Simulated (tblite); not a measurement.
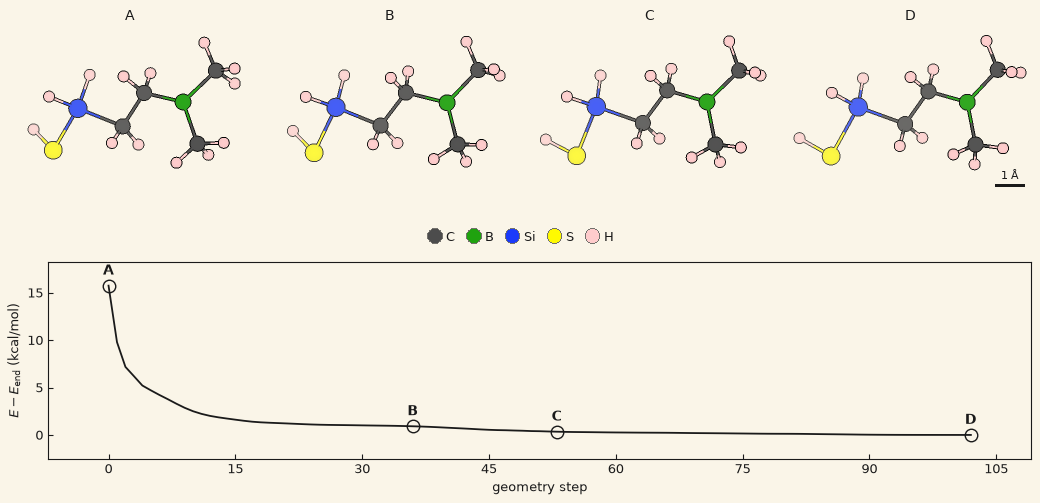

Frames of a relaxation of C4H13BSSi, marked on the history of the run. The picture is a ball-and-stick view, seen at a tilt.

All numbers below come from tblite 0.8.0, GFN2-xTB geometry optimisation, gas phase. 

**Describe the path.**

Over 102 geometry steps the energy falls by 15.7 kcal/mol. The atom that moves furthest after the best rigid fit is an H atom (1.03 Å). By element the largest moves are H 1.03 Å, C 0.32 Å, S 0.30 Å, B 0.25 Å, Si 0.20 Å. Some distances before and after: H–S 1.414 → 1.322 Å, C–C 1.478 → 1.533 Å, C–H 1.127 → 1.089 Å, B–C 1.602 → 1.577 Å. Among the angles between lasting bonds that change: Si–S–H 106.1° → 96.1°, C–Si–H 105.5° → 113.1°, H–C–H 112.5° → 105.6°. Among other motions, groups turn about S–Si by about 30°. The run took 0.71 s on 1 thread of Arm Neoverse V2, with other jobs on the host. From step 0 to 36: an H atom moves most (0.33 Å), energy −14.8 kcal/mol. From step 36 to 53: an H atom moves most (0.53 Å), energy −0.57 kcal/mol. From step 53 to 102: an H atom moves most (0.37 Å), energy −0.34 kcal/mol.
